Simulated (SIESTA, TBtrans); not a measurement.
# 5 layers of MgO(001) between ordered FeCo, Co at both faces (100) leads (relaxed at zero bias, lead layers held): electron transport, part 4 of 5

Which level of theory is enough for the transmission of 5 layers of MgO(001) between ordered FeCo, Co at both faces (100) leads (relaxed at zero bias, lead layers held)? The current runs along the third cell vector; the first and last atoms are layers of the leads.

SIESTA 5.4.2 and TBtrans 5.4.2; PBE, numerical atomic orbitals (DZP), PseudoDojo norm-conserving files converted to PSML; other levels are named step by step (the session's first sound run).

So far. Step 3 (The electrode): SIESTA lists orbital radii in bohr. The longest on the lead's atoms, 6.58 bohr, is 3.48 Å, so two such orbitals overlap up to 6.96 Å; the nearest atoms of layers two apart are 10.20 Å apart. The projectors of the pseudopotentials let the Hamiltonian reach a little farther than the overlap. Step 4 (Self-consistent junction, 0 V, case PBE, DZP, periodic): This run is periodic; the leads' self-energies come in only at the next step.

## Step 5: T(E) at 0 V, case PBE, DZP, periodic

This step: PBE, numerical atomic orbitals (DZP), PseudoDojo norm-conserving files converted to PSML; Hamiltonian of the periodic cell between leads' self-energies (TBtrans 5.4.2).

T(E) comes from the Green function of the saved Hamiltonian with both leads attached, energy by energy.

Input file TBT.fdf:

```
TS.Voltage 0 eV
TBT.HS DEV.TSHS
%block TBT.k
  18 0 0 0.0
  0 18 0 0.0
  0 0 1 0.0
%endblock TBT.k
%block TBT.Contour.line
  from -1.02 eV to 1.02 eV
  delta 0.04 eV
  method mid-rule
%endblock TBT.Contour.line
TBT.T.Bulk true
TBT.DOS.Gf true
TBT.T.Eig 0
TBT.Elecs.Eta 0.0001 eV
%include DEV.fdf
```

Command:

```
> OMP_NUM_THREADS=1 mpirun -n 4 tbtrans TBT.fdf > periodic.tbt0.out
```

What it wrote:

```text
[set-up: chosen lines alone; mixer, timer, moment and ruler lines and repeats of a warning are left out throughout]
                           *  WELCOME TO TBtrans  *
reinit: Reading from file TBT.fdf
reinit: System Label: DEV
tbt: Number of transport k-points = 164
tbt: Electronic temperature (reference)             =  300.0000 K
tbt: No applied bias
tbt:           >> Electrodes <<
tbt: >> Left
tbt:   Chemical shift                               =    0.000000 eV
tbt:   Electronic temperature                       =  300.000000 K
tbt:   Electrode self-energy imaginary Eta          =  0.1000E-03 eV
tbt: >> Right
tbt:   Chemical shift                               =    0.000000 eV
tbt:   Electronic temperature                       =  300.000000 K
tbt:   Electrode self-energy imaginary Eta          =  0.1000E-03 eV
ts:              >> TBtrans contour <<
 Left principal cell is perfect!
 Right principal cell is perfect!
Region (15): [A]-device
  [ 7 -- 21 ]
  [ 1 -- 6 ]
  [ 22 -- 27 ]
  [ 18 -- 21 ]
Region (4): [TRI] device region
tbt: [memory] sum of electrode and sparse: 10.592 MB
tbt: Estimated file size of DEV.TBT_UP.nc: 13.922 MB
[...]
Currents (ensure entire Fermi function window):
Left -> Right, V [V] / I [A]:  0.00000     V /  0.00000     A
Left -> Right, V [V] / P [W]:  0.00000     V /  0.00000     W
[...]
tbt: Estimated file size of DEV.TBT_DN.nc: 13.922 MB
[...]
Currents (ensure entire Fermi function window):
Left -> Right, V [V] / I [A]:  0.00000     V /  0.00000     A
Left -> Right, V [V] / P [W]:  0.00000     V /  0.00000     W
```

It took 8.6 min on 4 MPI ranks of Arm Neoverse V2, shared host; peak memory 0.3 GiB.

Numbers from this step:

```
transmission of spin up   : 4.29e-4
transmission of spin down : 8.41e-7
open channels, spin up    : 1.157
open channels, spin down  : 0.7736
conductance               : 2.14e-4 G₀
conductance per area      : 2.03e11 S/m²
thermopower               : -5.325 μV/K
```

Each spin. Table of transmission by energy, zero at the Fermi level:

```
energy (eV)      up    down
     -1.000  4.9e-5  6.0e-6
     -0.920  1.7e-5  6.5e-6
     -0.800  1.6e-4  3.4e-5
     -0.720  1.7e-4  2.0e-5
     -0.600  2.0e-4  2.1e-6
     -0.520  2.2e-4  2.2e-6
     -0.400  2.7e-4  5.1e-7
     -0.320  3.0e-4  1.0e-7
     -0.200  3.6e-4  4.8e-9
     -0.120  3.9e-4  4.2e-8
      0.000  4.3e-4  8.4e-7
      0.120  4.6e-4  3.9e-7
      0.200  4.8e-4  1.2e-6
      0.320  5.0e-4  1.3e-6
      0.400  5.1e-4  1.4e-6
      0.480  5.2e-4  8.1e-6
      0.600  5.3e-4  2.4e-6
      0.720  5.4e-4  4.0e-6
      0.800  5.5e-4  8.0e-6
      0.880  5.6e-4  4.9e-6
      1.000  5.9e-4  1.8e-5
```

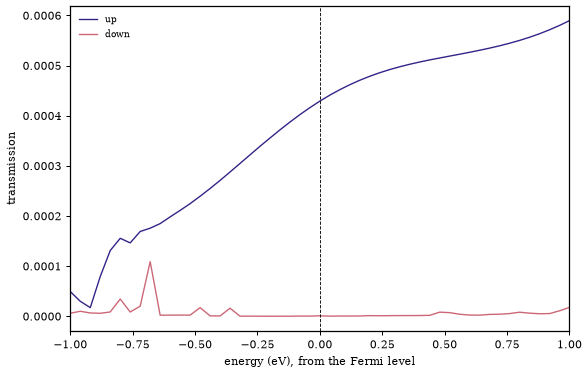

Transmission against energy.

At the mean Fermi level; k in fractions of b1, b2. Transmission by k, spin up, the first 40 of 164 rows:

```
      k1       k2    weight         t
 -0.4444        0  0.006173   2.34e-6
 -0.3889        0  0.006173   8.68e-7
 -0.3333        0  0.006173   1.37e-6
 -0.2778        0  0.006173   2.91e-6
 -0.2222        0  0.006173   1.20e-7
 -0.1667        0  0.006173   2.91e-4
 -0.1111        0  0.006173  0.003172
-0.05556        0  0.006173     0.013
       0        0  0.003086   0.02136
     0.5        0  0.003086  6.49e-13
 -0.4444  0.05556  0.006173   2.02e-6
 -0.3889  0.05556  0.006173   1.94e-7
 -0.3333  0.05556  0.006173   8.47e-7
 -0.2778  0.05556  0.006173   1.72e-6
 -0.2222  0.05556  0.006173   4.98e-8
 -0.1667  0.05556  0.006173   1.82e-4
 -0.1111  0.05556  0.006173  0.001971
-0.05556  0.05556  0.006173  0.007971
       0  0.05556  0.006173     0.013
 0.05556  0.05556  0.006173  0.007971
  0.1111  0.05556  0.006173  0.001971
  0.1667  0.05556  0.006173   1.82e-4
  0.2222  0.05556  0.006173   4.98e-8
  0.2778  0.05556  0.006173   1.72e-6
  0.3333  0.05556  0.006173   8.47e-7
  0.3889  0.05556  0.006173   1.94e-7
  0.4444  0.05556  0.006173   2.02e-6
     0.5  0.05556  0.006173   9.69e-6
 -0.4444   0.1111  0.006173   2.07e-7
 -0.3889   0.1111  0.006173   1.48e-8
 -0.3333   0.1111  0.006173   2.85e-7
 -0.2778   0.1111  0.006173   3.36e-7
 -0.2222   0.1111  0.006173   1.07e-7
 -0.1667   0.1111  0.006173   4.68e-5
 -0.1111   0.1111  0.006173   4.98e-4
-0.05556   0.1111  0.006173  0.001971
       0   0.1111  0.006173  0.003172
 0.05556   0.1111  0.006173  0.001971
  0.1111   0.1111  0.006173   4.98e-4
  0.1667   0.1111  0.006173   4.68e-5
```

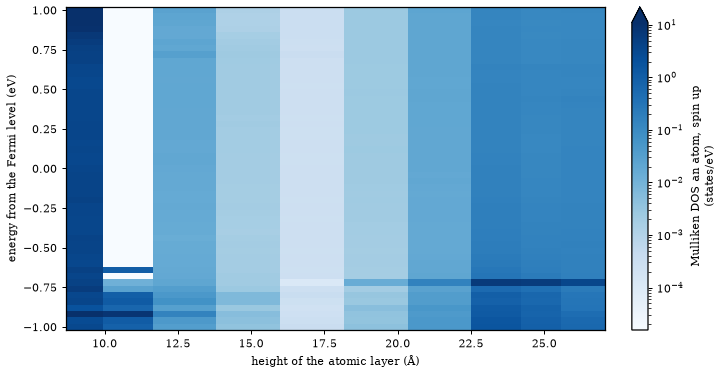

Mulliken DOS an atom, spin up over height of the atomic layer and energy from the Fermi level.

At the mean Fermi level; k in fractions of b1, b2. Transmission by k, spin down, the first 40 of 164 rows:

```csv
k1,k2,weight,t
-0.4444,0,0.006173,4.76e-9
-0.3889,0,0.006173,9.00e-8
-0.3333,0,0.006173,1.75e-7
-0.2778,0,0.006173,3.35e-12
-0.2222,0,0.006173,9.83e-11
-0.1667,0,0.006173,1.28e-6
-0.1111,0,0.006173,1.12e-6
-0.05556,0,0.006173,4.03e-7
0,0,0.003086,9.46e-9
0.5,0,0.003086,1.04e-10
-0.4444,0.05556,0.006173,1.01e-8
-0.3889,0.05556,0.006173,5.48e-8
-0.3333,0.05556,0.006173,9.51e-8
-0.2778,0.05556,0.006173,6.40e-13
-0.2222,0.05556,0.006173,5.49e-12
-0.1667,0.05556,0.006173,3.12e-5
-0.1111,0.05556,0.006173,2.69e-7
-0.05556,0.05556,0.006173,3.70e-8
0,0.05556,0.006173,4.03e-7
0.05556,0.05556,0.006173,3.70e-8
0.1111,0.05556,0.006173,2.69e-7
0.1667,0.05556,0.006173,3.12e-5
0.2222,0.05556,0.006173,5.49e-12
0.2778,0.05556,0.006173,6.40e-13
0.3333,0.05556,0.006173,9.51e-8
0.3889,0.05556,0.006173,5.48e-8
0.4444,0.05556,0.006173,1.01e-8
0.5,0.05556,0.006173,8.17e-9
-0.4444,0.1111,0.006173,1.13e-8
-0.3889,0.1111,0.006173,2.40e-8
-0.3333,0.1111,0.006173,3.86e-10
-0.2778,0.1111,0.006173,1.43e-13
-0.2222,0.1111,0.006173,2.40e-12
-0.1667,0.1111,0.006173,6.40e-9
-0.1111,0.1111,0.006173,4.53e-8
-0.05556,0.1111,0.006173,2.69e-7
0,0.1111,0.006173,1.12e-6
0.05556,0.1111,0.006173,2.69e-7
0.1111,0.1111,0.006173,4.53e-8
0.1667,0.1111,0.006173,6.40e-9
```

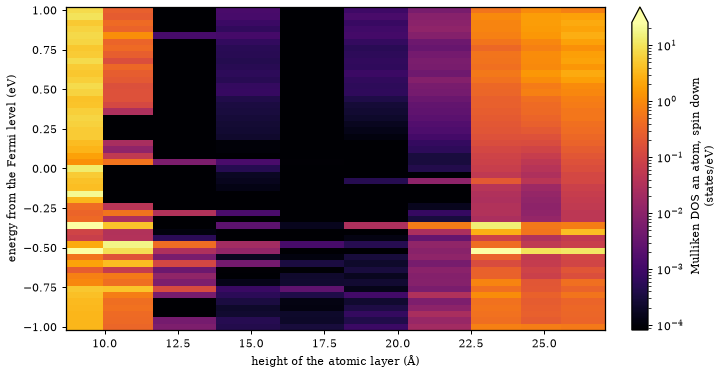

Mulliken DOS an atom, spin down over height of the atomic layer and energy from the Fermi level.

Each spin. The open channels of the lead by energy, zero at the Fermi level:

```csv
energy (eV),up,down
-1.000,1.20,0.986
-0.880,0.947,0.838
-0.760,0.916,0.838
-0.640,0.966,0.283
-0.520,0.978,0.173
-0.400,1.03,0.222
-0.280,1.11,0.213
-0.160,1.10,0.373
-0.040,1.13,0.595
0.000,1.16,0.774
0.040,1.16,0.866
0.160,1.14,1.79
0.280,1.19,2.08
0.400,1.24,2.44
0.520,1.22,2.43
0.640,1.24,2.31
0.760,1.23,2.00
0.880,1.21,2.00
1.000,1.23,1.66
```

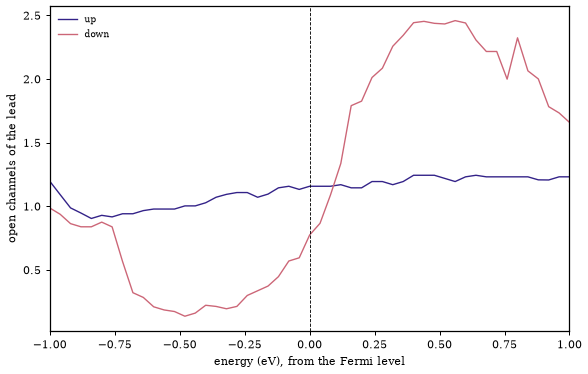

Open channels of the lead, plotted against energy.

Each spin; device region. Density of states against energy, zero at the Fermi level; read off at these points; values in states/eV:

```csv
energy (eV),up,down
-1.000,7.38,5.62
-0.920,26.6,4.70
-0.880,5.03,4.92
-0.760,6.96,10.5
-0.720,20.6,2.85
-0.640,6.43,0.903
-0.520,4.50,146
-0.400,3.93,7.28
-0.280,4.06,0.998
-0.160,4.18,19.0
-0.040,4.19,5.51
0.000,4.11,12.4
0.040,3.73,1.99
0.160,3.62,4.24
0.280,4.08,7.04
0.400,3.90,5.82
0.520,3.52,10.2
0.640,3.97,8.51
0.760,5.02,7.58
0.880,9.78,11.2
1.000,10.8,10.5
```

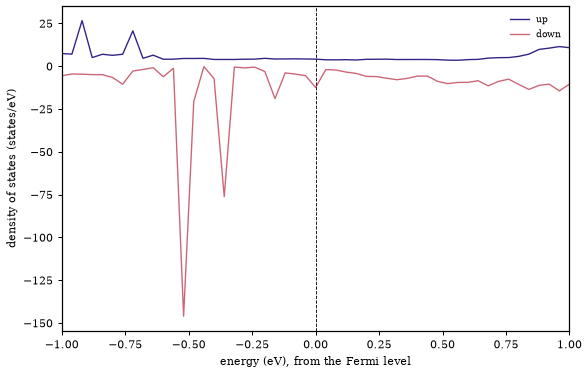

Density of states against energy. Down spins are drawn negative.

The conductance is 2.1e-4 G0. The thermopower is negative, since T(E) rises through the Fermi level. By hand: With G0 = 2e²/h = 77.48 µS, G = 2.1e-4 × 77.48 µS = 0.0166 µS, a resistance of 60.2 MΩ a cell. Mott's formula S = −(π²k²T/3e) d ln T/dE has the factor 7.33 µV/K × eV at 300 K; T(−0.05 eV) = 4.13e-4 and T(+0.05 eV) = 4.44e-4 give a slope of 0.727 per eV and S ≈ -5.33 µV/K, against -5.32 from the full integral. Per area that is a resistance of 4.91 Ω µm². The largest transmission for spin up lies at normal incidence, 0.021. The largest transmission for spin down lies at k = (-0.17, 0.06), 3.1e-5.

## Step 6: The junction at zero bias, case basis SZP

This step: PBE, numerical atomic orbitals (SZP), PseudoDojo norm-conserving files converted to PSML; periodic run of the junction (SIESTA 5.4.2).

Changed here: basis SZP. A smaller basis is cheaper as a rule and a larger one more complete; the conductance shows what that is worth. The electrode was run again at this level first.

Input file DEV.fdf:

```
SystemLabel DEV
NumberOfAtoms 27
NumberOfSpecies 4
%block ChemicalSpeciesLabel
  1 26 Fe
  2 27 Co
  3 8 O
  4 12 Mg
%endblock ChemicalSpeciesLabel
LatticeConstant 1.0 Ang
%block LatticeVectors
  2.857000 0.000000 0.000000
  0.000000 2.857000 0.000000
  0.000000 0.000000 35.576000
%endblock LatticeVectors
AtomicCoordinatesFormat Ang
%block AtomicCoordinatesAndAtomicSpecies
  0.000000 0.000000 0.714250 1
  1.428500 1.428500 2.142750 2
  0.000000 0.000000 3.571250 1
  1.428500 1.428500 4.999750 2
  0.000000 0.000000 6.428250 1
  1.428500 1.428500 7.856750 2
  -0.000000 0.000000 9.305670 1
  1.428500 1.428500 10.570792 2
  1.428500 1.428500 12.736002 3
  -0.000000 -0.000000 12.670524 4
  0.000000 -0.000000 14.898237 3
  1.428500 1.428500 14.900485 4
  1.428500 1.428500 17.075434 3
  0.000000 -0.000000 17.075816 4
  0.000000 0.000000 19.247157 3
  1.428500 1.428500 19.237115 4
  1.428500 1.428500 21.405517 3
  0.000000 -0.000000 21.463358 4
  1.428500 1.428500 23.576777 2
  0.000000 -0.000000 24.842893 1
  1.428500 1.428500 26.326426 2
  0.000000 0.000000 27.719250 1
  1.428500 1.428500 29.147750 2
  0.000000 0.000000 30.576250 1
  1.428500 1.428500 32.004750 2
  0.000000 0.000000 33.433250 1
  1.428500 1.428500 34.861750 2
%endblock AtomicCoordinatesAndAtomicSpecies
%block DM.InitSpin
  1 2.60
  2 1.80
  3 2.60
  4 1.80
  5 2.60
  6 1.80
  7 2.60
  8 1.80
  19 1.80
  20 2.60
  21 1.80
  22 2.60
  23 1.80
  24 2.60
  25 1.80
  26 2.60
  27 1.80
%endblock DM.InitSpin
XC.Functional GGA
XC.Authors PBE
PAO.BasisSize SZP
PAO.EnergyShift 0.01 Ry
PAO.SplitNorm 0.15
Mesh.Cutoff 300 Ry
ElectronicTemperature 300 K
Spin polarized
MaxSCFIterations 200
SCF.MustConverge true
SCF.DM.Tolerance 0.0001
SCF.H.Tolerance 0.001 eV
SCF.Mixer.Method Pulay
SCF.Mixer.Weight 0.05
SCF.Mixer.History 10
WriteMullikenPop 1
%block kgrid.MonkhorstPack
  10 0 0 0.0
  0 10 0 0.0
  0 0 2 0.0
%endblock kgrid.MonkhorstPack
%block TS.Elecs
  Left
  Right
%endblock TS.Elecs
%block TS.Elec.Left
  HS ELEC.TSHS
  DM-init bulk
  chemical-potential Left
  semi-inf-direction -A3
  electrode-position 1
  bulk true
  Eta 0.0001 eV
  Out-of-core false
  tbt.Out-of-core false
%endblock TS.Elec.Left
%block TS.Elec.Right
  HS ELEC.TSHS
  DM-init bulk
  chemical-potential Right
  semi-inf-direction +A3
  electrode-position end -1
  bulk true
  Eta 0.0001 eV
  Out-of-core false
  tbt.Out-of-core false
%endblock TS.Elec.Right
%block TS.ChemPots
  Left
  Right
%endblock TS.ChemPots
%block TS.ChemPot.Left
  mu V/2
  contour.eq
    begin
      C-Left
      T-Left
    end
%endblock TS.ChemPot.Left
%block TS.Contour.C-Left
  part circle
  from -120.0 eV + V/2 to -10 kT + V/2
  points 40
  method g-legendre
%endblock TS.Contour.C-Left
%block TS.Contour.T-Left
  part tail
  from prev to inf
  points 10
  method g-fermi
%endblock TS.Contour.T-Left
%block TS.ChemPot.Right
  mu -V/2
  contour.eq
    begin
      C-Right
      T-Right
    end
%endblock TS.ChemPot.Right
%block TS.Contour.C-Right
  part circle
  from -120.0 eV - V/2 to -10 kT - V/2
  points 40
  method g-legendre
%endblock TS.Contour.C-Right
%block TS.Contour.T-Right
  part tail
  from prev to inf
  points 10
  method g-fermi
%endblock TS.Contour.T-Right
TS.Elecs.Neglect.Principal true
TS.Contours.Eq.Pole 2.5 eV
%block TS.Contours.nEq
  neq
%endblock TS.Contours.nEq
%block TS.Contour.nEq.neq
  part line
  from -|V|/2 - 5 kT to |V|/2 + 5 kT
  delta 0.02 eV
  method mid-rule
%endblock TS.Contour.nEq.neq
Diag.ParallelOverK true
SaveElectrostaticPotential true
DM.UseSaveDM true
SolutionMethod diagon
TS.HS.Save true
```

Command:

```
> OMP_NUM_THREADS=1 mpirun -n 4 siesta DEV.fdf > szp.scf0.out
```

What it wrote:

```text
[...]
initatomlists: Number of atoms, orbitals, and projectors:     27   306   411
siesta: k-grid: Number of k-points = 116
Attempting to read DM from file... Failed...
InitMesh: MESH = 30 x 30 x 384 = 345600
[...]
iscf     Eharris(eV)        E_KS(eV)     FreeEng(eV)     dDmax    Ef(eV) dHmax(eV)
[...]
scf:   34   -75073.752746   -75073.752722   -75073.767426  0.000075 -3.452714  0.001839
   scf:   35   -75073.752737   -75073.752730   -75073.767427  0.000029 -3.452715  0.001489
   scf:   36   -75073.752737   -75073.752733   -75073.767427  0.000013 -3.452707  0.001547
   scf:   37   -75073.752734   -75073.752734   -75073.767427  0.000008 -3.452693  0.000793
[...]
SCF Convergence by DM+H criterion
max |DM_out - DM_in|         :     0.0000084168
max |H_out - H_in|      (eV) :     0.0007929929
SCF cycle converged after 37 iterations
siesta:         Total =  -75073.752734
siesta:         Fermi =      -3.452693
Job completed
```

It took 4.3 min on 4 MPI ranks; peak memory 1.1 GiB.

This step gave:

| Item | Value |
| --- | --- |
| free energy | -75073.7674 eV |
| Fermi energy | -3.453 eV |
| orbitals | 306 |

Mulliken moment by element, in μB:

```
element  atoms   mean  spread (r.m.s.)  least  largest
     Fe      8   2.90             0.06   2.80     2.94
     Co      9   1.74             0.03   1.69     1.77
      O      5   0.01             0.01   0.00     0.02
     Mg      5  -0.02             0.03  -0.05     0.01
```

The atoms farthest from the mean of their element:

```csv
atom,"x, y, z (Å)",Mulliken moment (μB)
Fe7,"0.00, 0.00, 9.31",2.80
Fe20,"0.00, 0.00, 24.84",2.81
Co6,"1.43, 1.43, 7.86",1.69
Co21,"1.43, 1.43, 26.33",1.69
Fe24,"0.00, 0.00, 30.58",2.94
Fe3,"0.00, 0.00, 3.57",2.94
Fe26,"0.00, 0.00, 33.43",2.94
Fe1,"0.00, 0.00, 0.71",2.94
```

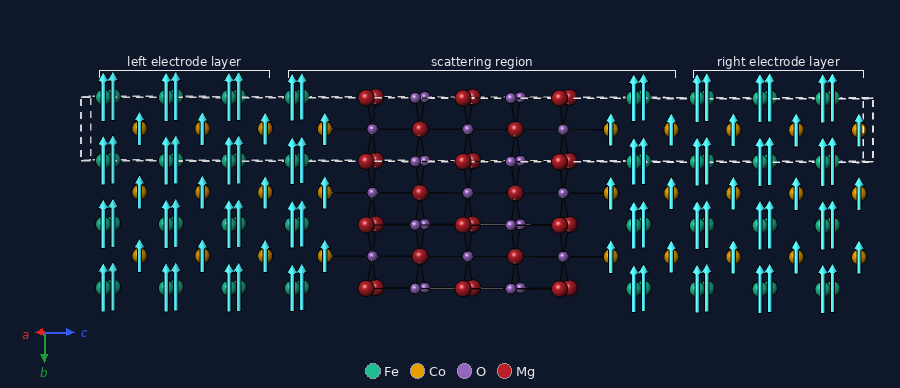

Mulliken moment as arrows, the longest 2.94 μB. Up and down stand for the sign. Arrows give size and sign along the axis of quantisation, drawn up and down the page. 1×3×1 cells are drawn. Some periodic images of atoms are drawn too.

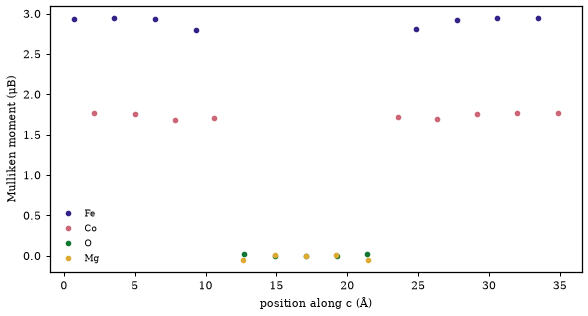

Mulliken moment along the cell.

The largest force on an atom between the electrode layers is 0.47 eV/Å.

[end of part 4 of 5]

[Logs are printed without paths, hosts, clocks, repeated set-up lines and the standing remarks that a program may print on its own settings, such as how far it seeks lower states.]

[Hosts, paths, dates, database ids (printed as entryN), source tags and the programs' standing remarks are cut or masked in the printed files.]

[The hand estimate by Mott's formula is printed only where it lies within 25 % of the full integral.]
